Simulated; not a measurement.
**Ge3SbSe: one candidate of a structure search**

Aim: relax a trial structure of Ge3SbSe and see where it ends.

Program: an electronic-structure code. Level of theory: DFT PBE, scalar-relativistic, plane waves, PAW. These are calculated values, not measurements.

### 1 The structure to begin with

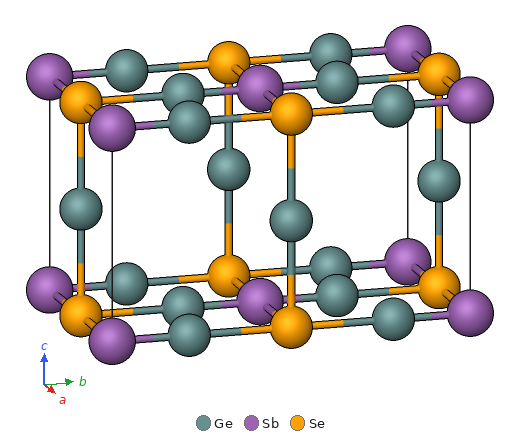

The starting structure, seen slightly off an axis (germanium teal, antimony purple, selenium orange). Atoms on the faces are drawn again on the opposite ones. The cell drawn here is the conventional one.

As a file:

```cif
data_structure
_symmetry_space_group_name_H-M 'Cmmm'
_symmetry_Int_Tables_number 65
_cell_length_a 5.1908
_cell_length_b 9.1930
_cell_length_c 5.4053
_cell_angle_alpha 90.000
_cell_angle_beta 90.000
_cell_angle_gamma 90.000
_cell_volume 257.93
loop_
_atom_site_label
_atom_site_type_symbol
_atom_site_symmetry_multiplicity
_atom_site_Wyckoff_symbol
_atom_site_fract_x
_atom_site_fract_y
_atom_site_fract_z
_atom_site_occupancy
Ge1 Ge 4 i 0.00000 0.21504 0.00000 1
Ge2 Ge 2 c 0.50000 0.00000 0.50000 1
Sb1 Sb 2 a 0.00000 0.00000 0.00000 1
Se1 Se 2 b 0.50000 0.00000 0.00000 1
```

A structure generator made this guess: random cell by space group and Wyckoff sites (Cmmm, No. 65). Lengths come from tabulated atomic sizes and are only a guess.

### 2 Probe: one point on a coarse mesh

Contents of input.yaml:

```yaml
crystal:
  lattice:
    - [2.59537638, -4.59648874, 0.0]
    - [2.59537638, 4.59648874, 0.0]
    - [0.0, 0.0, 5.40533378]
  atoms:
    - { symbol: Ge, position: [0.7849635, 0.2150365, 0.0] }
    - { symbol: Ge, position: [0.2150365, 0.7849635, 0.0] }
    - { symbol: Ge, position: [0.5, 0.5, 0.5] }
    - { symbol: Sb, position: [0.0, 0.0, 0.0] }
    - { symbol: Se, position: [0.5, 0.5, 0.0] }
basis:
  ecutwfc: 420
kpoints:
  mp_grid: { grid: [4, 4, 4] }
hamiltonian:
  xc: pbe
scf:
  occupations: { method: gaussian, width: 0.1 }
  lower_state_search: "off"
output:
  forces: true
  stress: true
  eigenvalues: true
```

Launch:

```bash
dft run input.yaml --threads 1 --pin off --max-ram 2560MiB --backend cpu --events-out ev --progress --plain --runs-dir out
```

The session goes on with these runs: a loose first relaxation; final relaxation.

What does the calculation give? Wanted: conventional cell; volume; energy over the elements; gap on the mesh.

The runs gave:

```
                              quantity                                                                       value
symmetry at the end (tolerance 0.05 Å)                                                   space group Cmmm (No. 65)
                     conventional cell  a = 5.551 Å, b = 11.137 Å, c = 5.260 Å, α = 90.00°, β = 90.00°, γ = 90.00°
                                volume                                                               32.52 Å³/atom
              energy over the elements                                                               +0.63 eV/atom
                       gap on the mesh                                                                none (metal)
```

**Reading.** The space group Cmmm (No. 65) is kept, and the volume per atom grows by 26.1 % from the first guess. The formation energy is positive, so the separate elements lie lower. No finished test with a distortion of lower symmetry is shown, so the end may be a saddle point. The runs treat Sb without spin-orbit coupling. Spin polarisation is off in the runs that give these values; a magnetic solution could lie lower. Where forces pass 15 eV/Å atoms stand far too close, the PAW spheres overlap strongly and those numbers are rough.

Wall-clock times with 5 atoms in the input, where recorded: PBE single point, 6.5 s; PBE cell relaxation (2 runs), 66 s to 3.4 min each. They ran on one thread of Arm Neoverse V2. Each time covers all that its run computed. The hosts were shared with other jobs. The program was a development build.
